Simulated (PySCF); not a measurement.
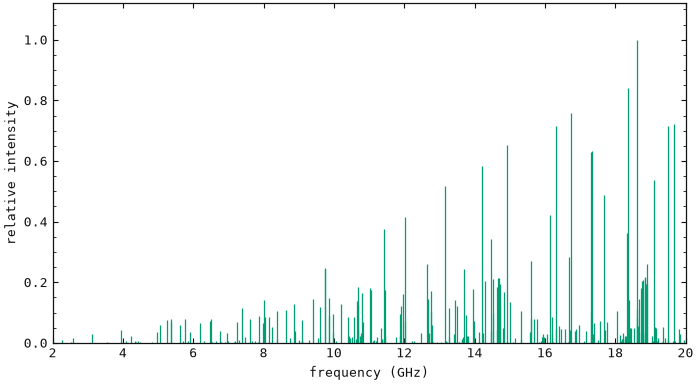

Simulated rotational absorption lines between 2 and 20 GHz at 3 K: rigid rotor with the equilibrium constants and dipole of one optimised conformer (PBE0-D3(BJ)/def2-SVP, PySCF 2.14.0), commonest isotopes; no centrifugal distortion, hyperfine structure, internal rotation or nuclear-spin weights; lines within 1 MHz of each other are summed.

### Which molecule gives this spectrum?
A. C₈H₁₂, SMILES C=C/C=C\C(=C)CC
B. C₁₁H₁₇N, SMILES N#C[C@H]1CCCC2(CCCC2)C1
C. C₃H₅BrSi, SMILES CC#C[SiH2]Br
D. C₉H₆, SMILES C#CC#C/C=C\C#CC

Option A. Rotational constants A, B, C = 3.239, 1.277, 0.9814 GHz, |μa|, |μb|, |μc| = 0.08, 0.34, 0.03 D.

Known limits of this run: coarse grid, loose stop and no frequency check, small forces are noise and the end may be a saddle.

Time and hardware: 4 timed runs behind this (PBE0-D3(BJ)/def2-SVP geometry optimisation; inputs of 10 to 29 atoms) needed 42 s to 3 min of wall time each, on 1 to 2 threads of various AMD EPYC, Arm Neoverse and Intel Xeon processors. The hosts were shared with other jobs.
